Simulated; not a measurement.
YbBrCl: single-point calculation

The run: single-point calculation of YbBrCl (slab, 3 atoms in the cell). Method and program: DFT, PBE, dispersion d3bj, plane waves, PAW.

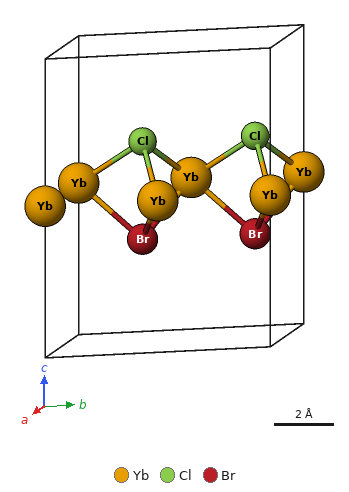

Figure 1. The input geometry (ball-and-stick view of the 1 × 2 repeat of the cell, with the vacuum cut short, seen slightly off an axis). Near neighbours in the crystal (not all of them lie inside the picture): Yb has 3 Br at 2.91 Å and 3 Cl at 2.77 Å; Cl has 3 Yb at 2.77 Å; Br has 3 Yb at 2.91 Å.

## Input file
```yaml
crystal:
  lattice:
    - [3.9360727903, 0.0, 0.0]
    - [-1.9680363952, 3.4087390276, 0.0]
    - [0.0, 0.0, 32.0]
  atoms:
    - { symbol: Yb, position: [0.0, 0.0, 0.5023971639], spin: 2.0 }
    - { symbol: Cl, position: [0.3333333333, 0.6666666667, 0.5519937647] }
    - { symbol: Br, position: [0.3333333333, 0.6666666667, 0.4456090713] }
  periodic: [true, true, false]
basis:
  ecutwfc: 420
kpoints:
  mp_grid: { grid: [9, 9, 1] }
hamiltonian:
  xc: pbe
  dispersion: d3bj
scf:
  occupations: { method: gaussian, width: 0.02 }
  max_iter: 75
output:
  forces: true
  eigenvalues: true
  stress: true
```

Hardware: 2 threads of Arm Neoverse V1, 24 GiB of memory available, shared host.

Run as:
```bash
dft run input.yaml --threads 2 --pin off --max-ram 5632MiB --backend cpu --events-out ev --progress --plain --runs-dir out
```

## What the program printed
```
Error: inconsistent input (magnetization.spin_polarized): false but per-atom `spin:`, `per_species`, `initial_magnetization`, `magnetic_field`, or `spin_locking` is set
```

## What the run reported

| quantity | value |
| --- | --- |
| outcome | refused by the program |

This input holds a deliberate fault: a moment without spin polarisation (`magnetization` and `crystal.atoms[0].spin`). The program refused the input: “inconsistent input (magnetization.spin_polarized): false but per-atom `spin:`, `per_species`, `initial_magnetization`, `magnetic_field`, or `spin_locking` is set”

Run time: the run behind this (3 atoms in its input) lasted 0.03 s of wall time on 2 threads of Arm Neoverse V1. The machine was shared, and the program was a development build.
